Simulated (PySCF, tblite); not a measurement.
# CH₂O₂: fragmentation of the cation, part 2 of 4

tblite 0.8.0 and PySCF 2.14.0. Atoms count from 0. Earlier steps stand in the parts before.

### Step 12. Single point (CH₂O₂): wB97X-D3(BJ)/def2-TZVP

Geometry: PBE0-D3(BJ)/def2-SVP, that of another charge or spin state.

The job: settings as JSON, then the geometry in Å.

```
{"job": {"kind": "sp", "xc": "wB97X", "basis": "def2-TZVP", "d3": "d3bj", "grid": 2}, "charge": 0, "multiplicity": 1}
O     -0.774220     1.111718    -0.002526
C     -0.369103    -0.067236    -0.020951
O      0.833166    -0.448687    -0.011669
H     -1.175393    -0.840703    -0.049458
H      1.518110     0.256182     0.014795
```

The log of the run:

```text
coarse grid: 4504 points
cycle   1  E = -189.6997515041  dE =  5.623e-01  |g| = 9.306e-01  |ddm| = 1.658e+00
cycle   2  E = -189.5865475314  dE =  1.132e-01  |g| = 1.287e+00  |ddm| = 1.144e+00
cycle   3  E = -189.8662870816  dE = -2.797e-01  |g| = 1.427e-01  |ddm| = 6.969e-01
cycle   4  E = -189.8692384446  dE = -2.951e-03  |g| = 5.648e-02  |ddm| = 7.977e-02
cycle   5  E = -189.8697808682  dE = -5.424e-04  |g| = 7.983e-03  |ddm| = 3.132e-02
cycle   6  E = -189.8698022383  dE = -2.137e-05  |g| = 2.064e-03  |ddm| = 9.892e-03
cycle   7  E = -189.8698049342  dE = -2.696e-06  |g| = 5.494e-04  |ddm| = 4.477e-03
final grid: 44368 points
cycle   8  E = -189.8708952081  dE = -1.966e-05  |g| = 4.224e-03  |ddm| = 1.460e-02
cycle   9  E = -189.8708941622  dE =  1.046e-06  |g| = 4.868e-03  |ddm| = 3.655e-03
cycle  10  E = -189.8708978695  dE = -3.707e-06  |g| = 5.533e-04  |ddm| = 2.317e-03
cycle  11  E = -189.8708979168  dE = -4.729e-08  |g| = 2.778e-04  |ddm| = 3.346e-04
cycle  12  E = -189.8708979309  dE = -1.407e-08  |g| = 2.725e-05  |ddm| = 1.620e-04
cycle  13  E = -189.8708979314  dE = -5.762e-10  |g| = 9.431e-06  |ddm| = 6.252e-05
converged SCF energy = -189.8708979314
```

It took 1.2 s on 1 thread of Intel Xeon 6975P-C, shared host.

### Step 13. Single point (CH2O2+ (doublet), [O+]=CO): wB97X-D3(BJ)/def2-TZVP

Geometry: PBE0-D3(BJ)/def2-SVP.

The job: settings as JSON, then the geometry in Å.

```
{"job": {"kind": "sp", "xc": "wB97X", "basis": "def2-TZVP", "d3": "d3bj", "grid": 2}, "charge": 1, "multiplicity": 2}
O     -0.774220     1.111718    -0.002526
C     -0.369103    -0.067236    -0.020951
O      0.833166    -0.448687    -0.011669
H     -1.175393    -0.840703    -0.049458
H      1.518110     0.256182     0.014795
```

The log of the run:

```text
final grid: 44368 points
cycle   1  E = -189.3709236459  dE = -2.533e-03  |g| = 5.483e-01  |ddm| = 4.963e-01
cycle   2  E = -189.3090407689  dE =  6.188e-02  |g| = 6.724e-01  |ddm| = 4.892e-01
cycle   3  E = -189.4688200482  dE = -1.598e-01  |g| = 5.231e-02  |ddm| = 2.945e-01
cycle   4  E = -189.4701353483  dE = -1.315e-03  |g| = 1.962e-02  |ddm| = 3.206e-02
cycle   5  E = -189.4704533416  dE = -3.180e-04  |g| = 9.700e-03  |ddm| = 1.669e-02
cycle   6  E = -189.4705343061  dE = -8.096e-05  |g| = 3.282e-03  |ddm| = 6.906e-03
cycle   7  E = -189.4705624862  dE = -2.818e-05  |g| = 7.408e-04  |ddm| = 6.826e-03
cycle   8  E = -189.4705634961  dE = -1.010e-06  |g| = 2.787e-04  |ddm| = 1.225e-03
cycle   9  E = -189.4705636916  dE = -1.954e-07  |g| = 1.209e-04  |ddm| = 5.285e-04
cycle  10  E = -189.4705637454  dE = -5.383e-08  |g| = 4.376e-05  |ddm| = 3.360e-04
cycle  11  E = -189.4705637515  dE = -6.138e-09  |g| = 1.580e-05  |ddm| = 1.146e-04
converged SCF energy = -189.4705637515
```

Run time: 2.1 s. Hardware: 1 thread of Intel Xeon 6975P-C, shared host.

### Step 14. Geometry optimisation with GFN2-xTB

This step treats CHO₂+, `[O+]#CO`.

The job: settings as JSON, then the geometry in Å.

```
{"job": {"kind": "relax", "xc": "GFN2-xTB", "basis": "xTB"}, "charge": 1, "multiplicity": 1}
O     -0.675300     1.135200     0.004200
C     -0.421600    -0.012400    -0.032600
O      0.845500    -0.517400    -0.009100
H      1.430800     0.264800    -0.016000
```

The log of the run:

```text
step      E/eV     max force
  0    -276.12401    9.982
  1    -277.49923    8.511
  2    -275.93942   33.012
  3    -278.12214    5.183
  4    -278.39043    2.817
  5    -278.61004    1.700
  6    -278.83084    5.108
  7    -278.99374    2.130
  8    -279.13975    1.913
  9    -279.19469    1.254
 10    -279.22695    0.809
 11    -279.22988    0.232
 12    -279.23159    0.178
 13    -279.23185    0.038
 14    -279.23187    0.030
 15    -279.23190    0.018
 16    -279.23190    0.008
```

Step by step: (the energy doesn't fall at every step)

```
step  energy from step 0 (eV)  largest force (eV/Å)
   0                   0.0000                9.9824
   1                  -1.3752                8.5114
   2                   0.1846               33.0119
   3                  -1.9981                5.1826
   4                  -2.2664                2.8167
   5                  -2.4860                1.6996
   6                  -2.7068                5.1078
   7                  -2.8697                2.1296
   8                  -3.0157                1.9134
   9                  -3.0707                1.2542
  10                  -3.1029                0.8088
  11                  -3.1059                0.2323
  12                  -3.1076                0.1782
  13                  -3.1078                0.0377
  14                  -3.1079                0.0304
  15                  -3.1079                0.0184
  16                  -3.1079                0.0078
```

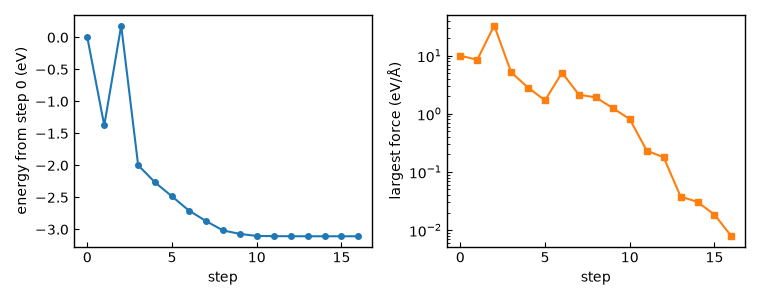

Energy and largest force along the relaxation.

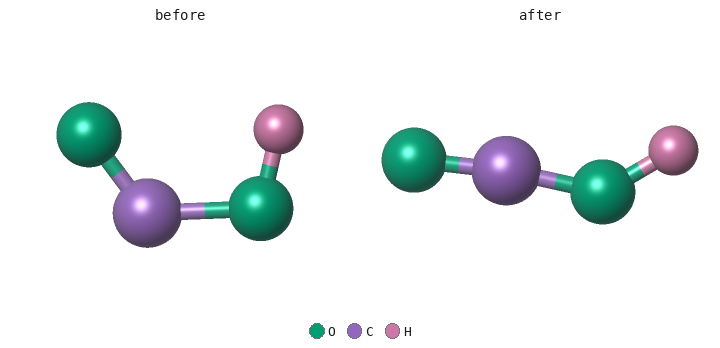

The geometry before (left) and after (right).

Close pairs (by a distance rule), those that changed most:

```
 bond  before (Å)  after (Å)  change (Å)
C1–O2       1.364      1.187      -0.177
O0–C1       1.176      1.114      -0.062
O2–H3       0.977      0.985      +0.008
```

The next job starts from the end point, and lists it.

### Step 15. Infrared spectrum with GFN2-xTB

The job: settings as JSON, then the geometry in Å.

```
{"job": {"kind": "ir", "xc": "GFN2-xTB", "basis": "xTB"}, "charge": 1, "multiplicity": 1}
O     -1.145939     0.969342    -0.003450
C     -0.187024     0.402044    -0.011135
O      0.766679    -0.304836    -0.020899
H      1.745738    -0.196310    -0.017993
```

The log of the run:

```text
mode    cm-1     km/mol
  1     530.0    124.98
  2     577.4      6.38
  3     688.1    388.57
  4    1344.6     29.60
  5    2553.5    837.23
  6    3136.1    653.90
ZPE 52.813  H(298)-E 64.048  G(298)-E -7.089 kJ/mol  S 238.60 J/(mol K)
```

Which atoms move in the most intense modes:

```
cm⁻¹  km/mol                      atoms
 530   125.0  H3 44 %, C1 41 %, O0 13 %
 577     6.4           C1 70 %, O0 16 %
 688   388.6  H3 46 %, C1 32 %, O2 19 %
1345    29.6           O2 53 %, O0 41 %
2554   837.2           C1 71 %, O0 23 %
3136   653.9                    H3 94 %
```

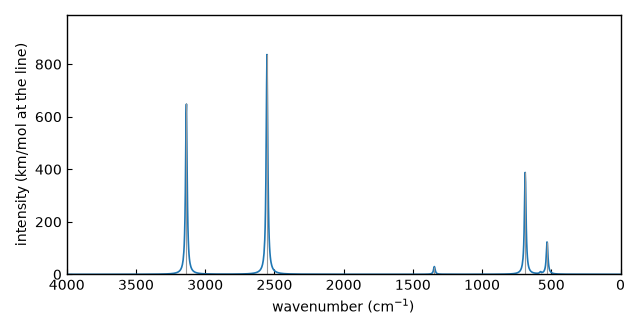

The infrared spectrum from these modes, unscaled. Lines are broadened to a width of 14 cm⁻¹ (Lorentzian).

### Step 16. Optimising the geometry at PBE0-D3(BJ)/def2-SVP

This step treats CHO₂+, `[O+]#CO`.

The job: settings as JSON, then the geometry in Å.

```
{"job": {"xc": "PBE0", "basis": "def2-SVP", "d3": "d3bj", "grid": 1, "kind": "geom"}, "charge": 1, "multiplicity": 1}
O     -1.145939     0.969342    -0.003450
C     -0.187024     0.402044    -0.011135
O      0.766679    -0.304836    -0.020899
H      1.745738    -0.196310    -0.017993
```

The log of the run:

```text
step   0  E = -188.45605491  max force = 0.026602
step   1  E = -188.45871568  max force = 0.011211
step   2  E = -188.45885915  max force = 0.003184
step   3  E = -188.45889294  max force = 0.000144
step   4  E = -188.45889298  max force = 0.000067
optimisation converged
```

It took 1.6 s on 1 thread of Intel Xeon 6975P-C, shared host.

Along the way:

```
step  energy from step 0 (eV)  largest force component (eV/Å)
   0                   0.0000                          1.3679
   1                  -0.0724                          0.5765
   2                  -0.0763                          0.1637
   3                  -0.0772                          0.0074
   4                  -0.0772                          0.0034
```

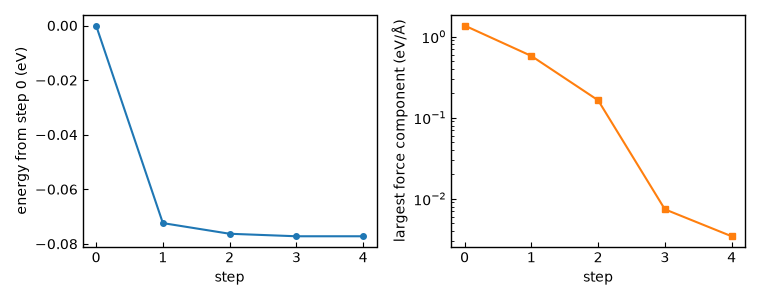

Energy and force, step by step.

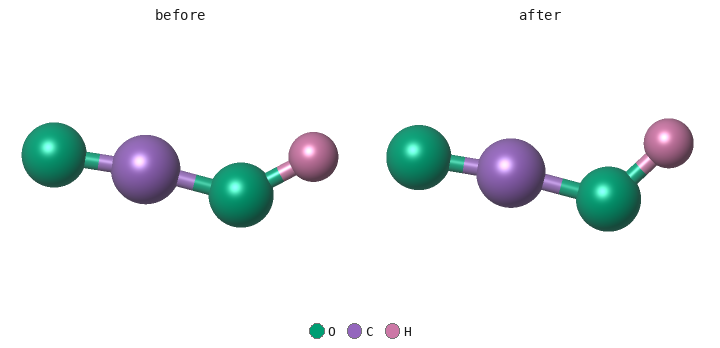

Before and after, at one scale.

Close pairs (by a distance rule), those that changed most:

```
 bond  before (Å)  after (Å)  change (Å)
C1–O2       1.187      1.214      +0.027
O0–C1       1.114      1.123      +0.009
O2–H3       0.985      0.990      +0.005
```

The next job starts from the end point, and lists it.

```
                         at the end point                  value
  point group (found at 0.08 Å tolerance)                     Cs
rotational constants (GHz, main isotopes)  822.0, 10.839, 10.698
```

### Step 17. Harmonic vibrations (CHO₂+): PBE0-D3(BJ)/def2-SVP

The job: settings as JSON, then the geometry in Å.

```
{"job": {"xc": "PBE0", "basis": "def2-SVP", "d3": "d3bj", "grid": 2, "kind": "hessian"}, "charge": 1, "multiplicity": 1}
O     -1.146100     0.922705     0.002876
C     -0.185020     0.341900    -0.011055
O      0.790168    -0.380533    -0.026921
H      1.712001    -0.020456    -0.028597
```

The log of the run:

```text
coarse grid: 3880 points
cycle   1  E = -188.2867171617  dE =  1.104e+00  |g| = 7.948e-01  |ddm| = 2.353e+00
cycle   2  E = -187.8436434473  dE =  4.431e-01  |g| = 1.750e+00  |ddm| = 1.528e+00
cycle   3  E = -188.4059127118  dE = -5.623e-01  |g| = 2.852e-01  |ddm| = 1.084e+00
cycle   4  E = -188.4204700916  dE = -1.456e-02  |g| = 7.941e-02  |ddm| = 2.119e-01
cycle   5  E = -188.4216324648  dE = -1.162e-03  |g| = 9.047e-03  |ddm| = 4.546e-02
cycle   6  E = -188.4216467477  dE = -1.428e-05  |g| = 1.688e-03  |ddm| = 6.447e-03
cycle   7  E = -188.4216473483  dE = -6.005e-07  |g| = 3.300e-04  |ddm| = 1.516e-03
final grid: 39000 points
cycle   8  E = -188.4588827882  dE =  7.885e-07  |g| = 9.948e-03  |ddm| = 1.429e-02
cycle   9  E = -188.4588290076  dE =  5.378e-05  |g| = 1.983e-02  |ddm| = 1.632e-02
cycle  10  E = -188.4588992768  dE = -7.027e-05  |g| = 2.451e-03  |ddm| = 1.159e-02
cycle  11  E = -188.4589004145  dE = -1.138e-06  |g| = 1.404e-04  |ddm| = 1.450e-03
cycle  12  E = -188.4589004184  dE = -3.862e-09  |g| = 3.251e-05  |ddm| = 1.370e-04
cycle  13  E = -188.4589004186  dE = -2.429e-10  |g| = 7.945e-06  |ddm| = 3.112e-05
cycle  14  E = -188.4589004186  dE = -1.279e-11  |g| = 6.089e-07  |ddm| = 5.762e-06
converged SCF energy = -188.4589004186

mode    cm-1
  1     537.5
  2     596.0
  3     924.9
  4    1320.0
  5    2567.0
  6    3565.7
ZPE 56.890  H(298)-E 67.907  G(298)-E -3.580 kJ/mol  S 239.77 J/(mol K)
```

Run time: 6.5 s. Hardware: 1 thread of Intel Xeon 6975P-C, shared host; peak memory 0.68 GiB.

Zero-point energy 56.89 kJ/mol (xTB gave 52.81).

### Step 18. Single point (CHO₂+): wB97X-D3(BJ)/def2-TZVP

Geometry: PBE0-D3(BJ)/def2-SVP.

The job: settings as JSON, then the geometry in Å.

```
{"job": {"kind": "sp", "xc": "wB97X", "basis": "def2-TZVP", "d3": "d3bj", "grid": 2}, "charge": 1, "multiplicity": 1}
O     -1.146100     0.922705     0.002876
C     -0.185020     0.341900    -0.011055
O      0.790168    -0.380533    -0.026921
H      1.712001    -0.020456    -0.028597
```

The log of the run:

```text
coarse grid: 3880 points
cycle   1  E = -188.7474027940  dE =  1.162e+00  |g| = 8.514e-01  |ddm| = 1.794e+00
cycle   2  E = -188.6552131497  dE =  9.219e-02  |g| = 1.240e+00  |ddm| = 9.423e-01
cycle   3  E = -188.9064980439  dE = -2.513e-01  |g| = 1.486e-01  |ddm| = 5.057e-01
cycle   4  E = -188.9096009683  dE = -3.103e-03  |g| = 6.151e-02  |ddm| = 8.478e-02
cycle   5  E = -188.9102069883  dE = -6.060e-04  |g| = 1.474e-02  |ddm| = 3.203e-02
cycle   6  E = -188.9102454295  dE = -3.844e-05  |g| = 2.249e-03  |ddm| = 8.478e-03
cycle   7  E = -188.9102476902  dE = -2.261e-06  |g| = 6.493e-04  |ddm| = 2.627e-03
final grid: 39000 points
cycle   8  E = -188.9131094674  dE = -2.076e-05  |g| = 5.403e-03  |ddm| = 1.999e-02
cycle   9  E = -188.9131064554  dE =  3.012e-06  |g| = 6.911e-03  |ddm| = 4.216e-03
cycle  10  E = -188.9131137503  dE = -7.295e-06  |g| = 7.271e-04  |ddm| = 2.697e-03
cycle  11  E = -188.9131138307  dE = -8.043e-08  |g| = 2.936e-04  |ddm| = 3.838e-04
cycle  12  E = -188.9131138456  dE = -1.484e-08  |g| = 5.740e-05  |ddm| = 1.315e-04
cycle  13  E = -188.9131138465  dE = -9.383e-10  |g| = 1.222e-05  |ddm| = 4.292e-05
converged SCF energy = -188.9131138465
```

It took 0.92 s on 1 thread of Intel Xeon 6975P-C, shared host.

### Step 19. Relaxing the molecule with GFN2-xTB

This step treats CHO+, `C#[O+]`.

The job: settings as JSON, then the geometry in Å.

```
{"job": {"kind": "relax", "xc": "GFN2-xTB", "basis": "xTB"}, "charge": 1, "multiplicity": 1}
C     -0.394600    -0.027100    -0.014900
O      0.817300    -0.501100    -0.035300
H     -1.126100    -0.862900    -0.024400
```

The log of the run:

```text
step      E/eV     max force
  0    -163.21326   15.305
  1    -162.23483   45.658
  2    -164.79852   11.955
  3    -165.46926    8.302
  4    -166.21007    7.738
  5    -166.54549    0.851
  6    -166.56869    2.363
  7    -166.58458    0.767
  8    -166.58921    0.193
  9    -166.59127    0.107
 10    -166.59136    0.019
 11    -166.59136    0.002
```

The steps of the relaxation: (the energy doesn't fall at every step)

```
step  energy from step 0 (eV)  largest force (eV/Å)
   0                   0.0000               15.3055
   1                   0.9784               45.6577
   2                  -1.5853               11.9553
   3                  -2.2560                8.3024
   4                  -2.9968                7.7375
   5                  -3.3322                0.8506
   6                  -3.3554                2.3631
   7                  -3.3713                0.7671
   8                  -3.3760                0.1928
   9                  -3.3780                0.1074
  10                  -3.3781                0.0194
  11                  -3.3781                0.0020
```

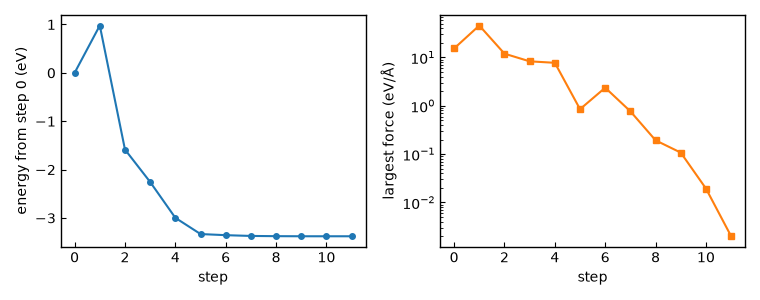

Energy and force, step by step.

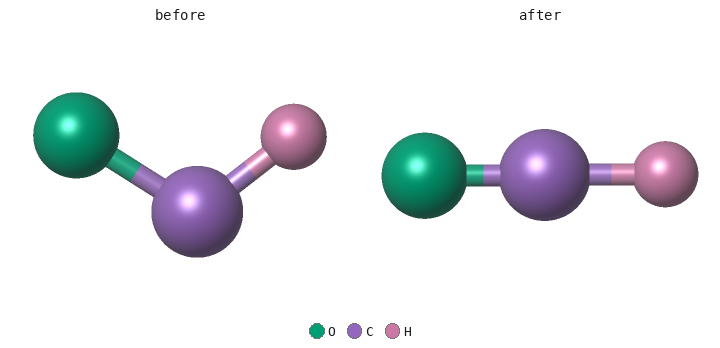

The geometry before (left) and after (right).

Close pairs (by a distance rule), those that changed most:

```
 bond  before (Å)  after (Å)  change (Å)
C0–O1       1.301      1.091      -0.211
C0–H2       1.111      1.098      -0.013
```

The end geometry stands in the next job.

### Step 20. Vibrational analysis with GFN2-xTB

The job: settings as JSON, then the geometry in Å.

```
{"job": {"kind": "ir", "xc": "GFN2-xTB", "basis": "xTB"}, "charge": 1, "multiplicity": 1}
C     -0.232065    -0.463267    -0.024869
O      0.837415    -0.249859    -0.030587
H     -1.308676    -0.677997    -0.019112
```

The log of the run:

```text
mode    cm-1     km/mol
  1     857.2     60.77
  2     857.2     60.76
  3    2285.3    175.12
  4    2972.4    160.28
ZPE 41.702  H(298)-E 50.712  G(298)-E -9.329 kJ/mol  S 201.38 J/(mol K)
```

Which atoms move in the most intense modes:

```
cm⁻¹  km/mol                      atoms
 857    60.8           H2 71 %, C0 24 %
 857    60.8           H2 71 %, C0 24 %
2285   175.1  O1 39 %, C0 33 %, H2 28 %
2972   160.3           H2 68 %, C0 26 %
```

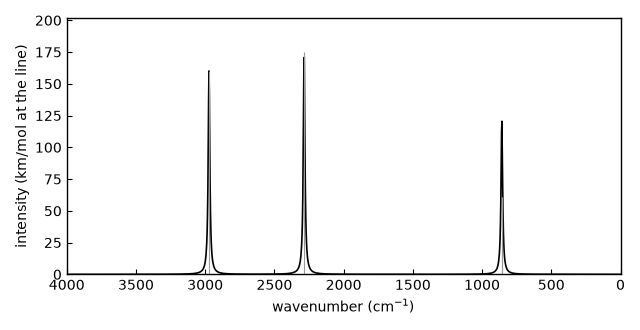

The infrared spectrum from these modes, unscaled. Lines are broadened to a width of 14 cm⁻¹ (Lorentzian).

### Step 21. Optimising the geometry at PBE0-D3(BJ)/def2-SVP

This step treats CHO+, `C#[O+]`.

The job: settings as JSON, then the geometry in Å.

```
{"job": {"xc": "PBE0", "basis": "def2-SVP", "d3": "d3bj", "grid": 1, "kind": "geom"}, "charge": 1, "multiplicity": 1}
C     -0.232065    -0.463267    -0.024869
O      0.837415    -0.249859    -0.030587
H     -1.308676    -0.677997    -0.019112
```

The log of the run:

```text
step   0  E = -113.33227962  max force = 0.041727
step   1  E = -113.33293043  max force = 0.002178
step   2  E = -113.33293475  max force = 0.000396
optimisation converged
```

It took 0.47 s on 1 thread of Intel Xeon 6975P-C, shared host.

Along the way:

```
step  energy from step 0 (eV)  largest force component (eV/Å)
   0                   0.0000                          2.1457
   1                  -0.0177                          0.1120
   2                  -0.0178                          0.0204
```

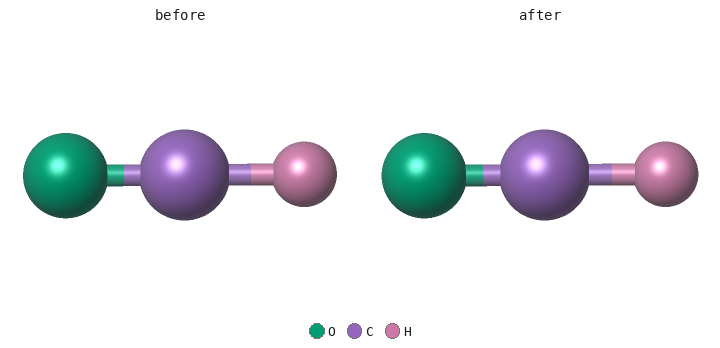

The geometry before (left) and after (right).

Close pairs (by a distance rule), those that changed most:

```
 bond  before (Å)  after (Å)  change (Å)
C0–O1       1.091      1.105      +0.014
C0–H2       1.098      1.111      +0.013
```

The next job starts from the end point, and lists it.

```
                         at the end point           value
  point group (found at 0.08 Å tolerance)           Cinfv
rotational constants (GHz, main isotopes)  44.660, 44.660
```

### Step 22. Harmonic vibrations (CHO+): PBE0-D3(BJ)/def2-SVP

The job: settings as JSON, then the geometry in Å.

```
{"job": {"xc": "PBE0", "basis": "def2-SVP", "d3": "d3bj", "grid": 2, "kind": "hessian"}, "charge": 1, "multiplicity": 1}
C     -0.232099    -0.462977    -0.024531
O      0.850926    -0.246293    -0.030509
H     -1.321420    -0.680941    -0.018482
```

The log of the run:

```text
coarse grid: 2792 points
cycle   1  E = -113.2089279915  dE =  6.801e-01  |g| = 6.439e-01  |ddm| = 1.891e+00
cycle   2  E = -112.7557997272  dE =  4.531e-01  |g| = 1.682e+00  |ddm| = 1.319e+00
cycle   3  E = -113.3086821001  dE = -5.529e-01  |g| = 6.159e-02  |ddm| = 8.869e-01
cycle   4  E = -113.3094804693  dE = -7.984e-04  |g| = 1.594e-02  |ddm| = 6.667e-02
cycle   5  E = -113.3095310258  dE = -5.056e-05  |g| = 1.144e-03  |ddm| = 1.125e-02
cycle   6  E = -113.3095313064  dE = -2.806e-07  |g| = 3.014e-04  |ddm| = 1.185e-03
final grid: 27792 points
cycle   7  E = -113.3329121642  dE =  1.343e-05  |g| = 1.168e-02  |ddm| = 1.245e-02
cycle   8  E = -113.3327962304  dE =  1.159e-04  |g| = 2.755e-02  |ddm| = 2.009e-02
cycle   9  E = -113.3329375660  dE = -1.413e-04  |g| = 8.146e-05  |ddm| = 1.418e-02
cycle  10  E = -113.3329375672  dE = -1.184e-09  |g| = 4.421e-05  |ddm| = 8.414e-05
cycle  11  E = -113.3329375675  dE = -3.620e-10  |g| = 6.937e-06  |ddm| = 2.950e-05
cycle  12  E = -113.3329375676  dE = -1.049e-11  |g| = 3.088e-07  |ddm| = 5.088e-06
converged SCF energy = -113.3329375676

mode    cm-1
  1     854.5
  2     854.5
  3    2312.0
  4    3246.1
ZPE 43.467  H(298)-E 52.480  G(298)-E -7.628 kJ/mol  S 201.60 J/(mol K)
```

It took 2 s on 1 thread of Intel Xeon 6975P-C, shared host.

Zero-point energy 43.47 kJ/mol (xTB gave 41.70).

### Step 23. Single point (CHO+): wB97X-D3(BJ)/def2-TZVP

Geometry: PBE0-D3(BJ)/def2-SVP.

The job: settings as JSON, then the geometry in Å.

```
{"job": {"kind": "sp", "xc": "wB97X", "basis": "def2-TZVP", "d3": "d3bj", "grid": 2}, "charge": 1, "multiplicity": 1}
C     -0.232099    -0.462977    -0.024531
O      0.850926    -0.246293    -0.030509
H     -1.321420    -0.680941    -0.018482
```

The log of the run:

```text
coarse grid: 2792 points
cycle   1  E = -113.4908515339  dE =  6.871e-01  |g| = 7.093e-01  |ddm| = 1.417e+00
cycle   2  E = -113.3822606028  dE =  1.086e-01  |g| = 1.179e+00  |ddm| = 8.172e-01
cycle   3  E = -113.6185893568  dE = -2.363e-01  |g| = 7.399e-02  |ddm| = 4.300e-01
cycle   4  E = -113.6193859888  dE = -7.966e-04  |g| = 1.797e-02  |ddm| = 5.513e-02
cycle   5  E = -113.6194510260  dE = -6.504e-05  |g| = 1.641e-03  |ddm| = 1.796e-02
cycle   6  E = -113.6194520383  dE = -1.012e-06  |g| = 4.111e-04  |ddm| = 3.026e-03
final grid: 27792 points
cycle   7  E = -113.6205717940  dE = -1.017e-05  |g| = 5.882e-03  |ddm| = 1.224e-02
cycle   8  E = -113.6205644062  dE =  7.388e-06  |g| = 9.002e-03  |ddm| = 4.986e-03
cycle   9  E = -113.6205773738  dE = -1.297e-05  |g| = 1.503e-04  |ddm| = 3.174e-03
cycle  10  E = -113.6205773811  dE = -7.295e-09  |g| = 8.131e-05  |ddm| = 1.259e-04
converged SCF energy = -113.6205773811
```

Wall time 0.34 s (1 thread of Intel Xeon 6975P-C, shared host).

[end of part 2 of 4]
